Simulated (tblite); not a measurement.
## Geometry relaxation, with input and output: BH$_{4}$O$_{4}$ (charge −1)

BH$_{4}$O$_{4}$, charge −1, SMILES O[B-](O)(O)O, computed with GFN2-xTB geometry optimisation, gas phase (tblite 0.8.0).

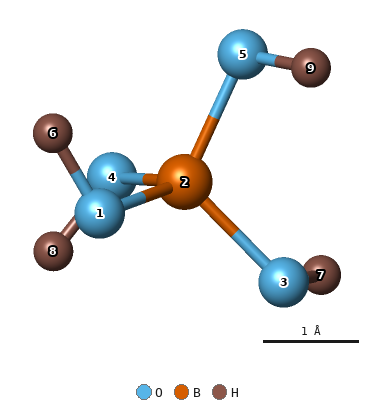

**Figure 1.** The structure as given in the input (ball-and-stick view, seen at a tilt; atoms are numbered from 1 in the order of the input). Bond lengths as drawn: B–O 1.49 Å and H–O 1.00 Å.

The input
```
{"job": {"xc": "GFN2-xTB", "basis": "xTB", "kind": "relax"}, "charge": -1, "multiplicity": 1}
O      0.456900     1.374300     0.335800
B      0.001300     0.000700    -0.002600
O      1.226500    -0.824100    -0.169100
O     -0.867000    -0.549900     1.070600
O     -0.810300     0.001500    -1.247500
H     -0.333700     1.952100     0.157600
H      0.905000    -1.764000    -0.107200
H     -0.423100    -0.275300     1.917700
H     -0.142700     0.088200    -1.980900
```

The first line tells a small driver script what to run in tblite; the rest is the geometry in Å.

Machine: 1 CPU thread, shared host.

Command:
```bash
OMP_NUM_THREADS=1 python <driver script> task.json out
```

What the program printed
```
step      E/eV     max force
  0    -540.23712    1.609
  1    -540.35789    0.407
  2    -540.36293    0.092
  3    -540.36329    0.051
  4    -540.36383    0.063
  5    -540.36413    0.061
  6    -540.36439    0.042
  7    -540.36453    0.023
  8    -540.36460    0.022
  9    -540.36465    0.022
 10    -540.36473    0.024
 11    -540.36484    0.032
 12    -540.36495    0.027
 13    -540.36500    0.010
 14    -540.36500    0.003
```

Trajectory as extended XYZ (Å, eV, eV/Å), 12 frames, from step=0 to step=14
```
9
Properties=species:S:1:pos:R:3:forces:R:3 step=0 energy=-540.23712
O     0.4569    1.3743    0.3358   -1.2860   0.8990  -0.2940
B     0.0013    0.0007   -0.0026    0.0020   0.0000   0.0030
O     1.2265   -0.8241   -0.1691   -0.5490  -1.4960   0.1020
O    -0.8670   -0.5499    1.0706    0.7330   0.4530   1.3350
O    -0.8103    0.0015   -1.2475    1.1030   0.1450  -1.1620
H    -0.3337    1.9521    0.1576    1.2490  -0.8700   0.2900
H     0.9050   -1.7640   -0.1072    0.5390   1.4480  -0.1030
H    -0.4231   -0.2753    1.9177   -0.7140  -0.4450  -1.2920
H    -0.1427    0.0882   -1.9809   -1.0770  -0.1340   1.1220
9
Properties=species:S:1:pos:R:3:forces:R:3 step=1 energy=-540.35789
O     0.4385    1.3871    0.3316    0.2860  -0.2870   0.0370
B     0.0013    0.0007   -0.0025    0.0010   0.0000   0.0000
O     1.2187   -0.8455   -0.1676    0.0650   0.4010   0.0010
O    -0.8566   -0.5434    1.0896   -0.1380  -0.0640  -0.3770
O    -0.7946    0.0035   -1.2641   -0.2160  -0.0470   0.3420
H    -0.3158    1.9396    0.1618   -0.2320   0.1500  -0.0610
H     0.9127   -1.7433   -0.1087   -0.1040  -0.2630   0.0260
H    -0.4333   -0.2816    1.8992    0.1350   0.0900   0.2320
H    -0.1581    0.0863   -1.9649    0.2010   0.0200  -0.1990
9
Properties=species:S:1:pos:R:3:forces:R:3 step=2 energy=-540.36293
O     0.4419    1.3838    0.3320   -0.0230  -0.0230  -0.0240
B     0.0014    0.0007   -0.0025    0.0010   0.0000   0.0000
O     1.2194   -0.8408   -0.1676   -0.0370   0.0030   0.0190
O    -0.8582   -0.5442    1.0852    0.0240   0.0320  -0.0110
O    -0.7971    0.0030   -1.2601    0.0350  -0.0090   0.0180
H    -0.3185    1.9414    0.1611    0.0690  -0.0600   0.0100
H     0.9115   -1.7463   -0.1084    0.0250   0.0870   0.0000
H    -0.4317   -0.2806    1.9019   -0.0380  -0.0190  -0.0810
H    -0.1557    0.0865   -1.9672   -0.0570  -0.0110   0.0700
9
Properties=species:S:1:pos:R:3:forces:R:3 step=3 energy=-540.36329
O     0.4417    1.3833    0.3317    0.0140  -0.0340  -0.0140
B     0.0014    0.0007   -0.0025    0.0010   0.0000   0.0000
O     1.2190   -0.8405   -0.1674   -0.0110   0.0340   0.0150
O    -0.8579   -0.5438    1.0849   -0.0030   0.0150  -0.0360
O    -0.7967    0.0029   -1.2596    0.0000  -0.0130   0.0360
H    -0.3178    1.9407    0.1611    0.0360  -0.0360   0.0020
H     0.9117   -1.7454   -0.1084    0.0120   0.0480   0.0020
H    -0.4321   -0.2808    1.9010   -0.0190  -0.0070  -0.0460
H    -0.1563    0.0864   -1.9664   -0.0290  -0.0080   0.0400
9
Properties=species:S:1:pos:R:3:forces:R:3 step=5 energy=-540.36413
O     0.4436    1.3800    0.3305    0.0600   0.0010   0.0090
B     0.0014    0.0007   -0.0025    0.0000   0.0000   0.0000
O     1.2183   -0.8369   -0.1660    0.0500   0.0340   0.0030
O    -0.8586   -0.5426    1.0811   -0.0520  -0.0200  -0.0240
O    -0.7972    0.0016   -1.2560   -0.0570  -0.0140   0.0120
H    -0.3146    1.9375    0.1613   -0.0070   0.0070  -0.0050
H     0.9128   -1.7412   -0.1081    0.0010  -0.0120   0.0040
H    -0.4338   -0.2814    1.8970    0.0010   0.0040   0.0110
H    -0.1589    0.0857   -1.9629    0.0050  -0.0020  -0.0110
9
Properties=species:S:1:pos:R:3:forces:R:3 step=6 energy=-540.36439
O     0.4457    1.3787    0.3301    0.0360   0.0210   0.0080
B     0.0015    0.0007   -0.0025    0.0000   0.0000   0.0000
O     1.2191   -0.8348   -0.1653    0.0420   0.0040   0.0010
O    -0.8601   -0.5424    1.0792   -0.0390  -0.0160   0.0050
O    -0.7987    0.0007   -1.2543   -0.0390  -0.0080  -0.0130
H    -0.3130    1.9361    0.1613    0.0030   0.0110   0.0000
H     0.9134   -1.7392   -0.1079    0.0110  -0.0080   0.0020
H    -0.4347   -0.2816    1.8951   -0.0080  -0.0030   0.0100
H    -0.1602    0.0853   -1.9613   -0.0060  -0.0020  -0.0110
9
Properties=species:S:1:pos:R:3:forces:R:3 step=7 energy=-540.36453
O     0.4473    1.3785    0.3300    0.0100   0.0200   0.0020
B     0.0015    0.0007   -0.0025    0.0000   0.0000   0.0000
O     1.2202   -0.8336   -0.1649    0.0200  -0.0110   0.0020
O    -0.8615   -0.5426    1.0783   -0.0160  -0.0050   0.0140
O    -0.8001    0.0000   -1.2537   -0.0130  -0.0040  -0.0180
H    -0.3120    1.9354    0.1614    0.0130   0.0120   0.0040
H     0.9140   -1.7382   -0.1078    0.0190  -0.0020   0.0000
H    -0.4354   -0.2819    1.8942   -0.0160  -0.0080   0.0060
H    -0.1611    0.0850   -1.9606   -0.0160  -0.0020  -0.0090
9
Properties=species:S:1:pos:R:3:forces:R:3 step=8 energy=-540.36460
O     0.4483    1.3788    0.3300   -0.0050   0.0080  -0.0030
B     0.0015    0.0007   -0.0025    0.0000   0.0000   0.0000
O     1.2212   -0.8333   -0.1647    0.0000  -0.0100   0.0030
O    -0.8625   -0.5427    1.0782    0.0010   0.0040   0.0090
O    -0.8010   -0.0003   -1.2538    0.0050  -0.0020  -0.0090
H    -0.3113    1.9354    0.1615    0.0160   0.0130   0.0050
H     0.9146   -1.7378   -0.1078    0.0220  -0.0010  -0.0010
H    -0.4360   -0.2821    1.8939   -0.0180  -0.0100   0.0060
H    -0.1618    0.0849   -1.9605   -0.0200  -0.0020  -0.0100
9
Properties=species:S:1:pos:R:3:forces:R:3 step=10 energy=-540.36473
O     0.4495    1.3794    0.3299   -0.0110  -0.0200  -0.0070
B     0.0015    0.0007   -0.0025    0.0000   0.0000   0.0000
O     1.2225   -0.8332   -0.1642   -0.0210   0.0090   0.0040
O    -0.8639   -0.5428    1.0783    0.0160   0.0110  -0.0130
O    -0.8022   -0.0009   -1.2541    0.0160   0.0000   0.0170
H    -0.3096    1.9367    0.1619    0.0080   0.0160   0.0030
H     0.9170   -1.7379   -0.1077    0.0170  -0.0080   0.0000
H    -0.4380   -0.2831    1.8945   -0.0130  -0.0070   0.0110
H    -0.1640    0.0846   -1.9615   -0.0120  -0.0010  -0.0140
9
Properties=species:S:1:pos:R:3:forces:R:3 step=11 energy=-540.36484
O     0.4506    1.3796    0.3294   -0.0080  -0.0300  -0.0070
B     0.0015    0.0007   -0.0025    0.0000   0.0000   0.0000
O     1.2233   -0.8328   -0.1636   -0.0260   0.0190   0.0030
O    -0.8650   -0.5425    1.0779    0.0180   0.0100  -0.0240
O    -0.8030   -0.0017   -1.2540    0.0160   0.0000   0.0280
H    -0.3074    1.9384    0.1624    0.0010   0.0150   0.0010
H     0.9200   -1.7381   -0.1077    0.0090  -0.0110   0.0010
H    -0.4406   -0.2844    1.8952   -0.0060  -0.0030   0.0130
H    -0.1667    0.0842   -1.9629   -0.0040   0.0000  -0.0140
9
Properties=species:S:1:pos:R:3:forces:R:3 step=12 energy=-540.36495
O     0.4517    1.3792    0.3288   -0.0030  -0.0260  -0.0040
B     0.0016    0.0007   -0.0025    0.0000   0.0000   0.0000
O     1.2238   -0.8319   -0.1628   -0.0190   0.0190   0.0000
O    -0.8660   -0.5420    1.0771    0.0130   0.0050  -0.0220
O    -0.8036   -0.0025   -1.2534    0.0100   0.0000   0.0250
H    -0.3047    1.9404    0.1631   -0.0040   0.0090  -0.0010
H     0.9236   -1.7383   -0.1077    0.0010  -0.0090   0.0020
H    -0.4436   -0.2858    1.8960    0.0000   0.0010   0.0090
H    -0.1699    0.0838   -1.9644    0.0030   0.0000  -0.0090
9
Properties=species:S:1:pos:R:3:forces:R:3 step=14 energy=-540.36500
O     0.4520    1.3783    0.3284    0.0000  -0.0020   0.0010
B     0.0016    0.0007   -0.0025    0.0000   0.0000   0.0000
O     1.2235   -0.8310   -0.1624   -0.0010   0.0020  -0.0020
O    -0.8660   -0.5416    1.0762    0.0010  -0.0020  -0.0020
O    -0.8036   -0.0029   -1.2524    0.0000   0.0010   0.0020
H    -0.3035    1.9412    0.1634    0.0000   0.0010  -0.0010
H     0.9253   -1.7382   -0.1076   -0.0010   0.0000   0.0020
H    -0.4451   -0.2865    1.8963    0.0000   0.0010   0.0000
H    -0.1714    0.0836   -1.9650    0.0010   0.0000   0.0000
```

Summary

- outcome: converged
- total energy: −540.3650 eV
- peak memory: 0.18 GiB

Time and hardware: the GFN2-xTB geometry optimisation behind this (9 atoms in its input) took 0.03 s of wall time on one thread of Intel Xeon 6975P-C. The machine was shared with other jobs, which can slow a run.
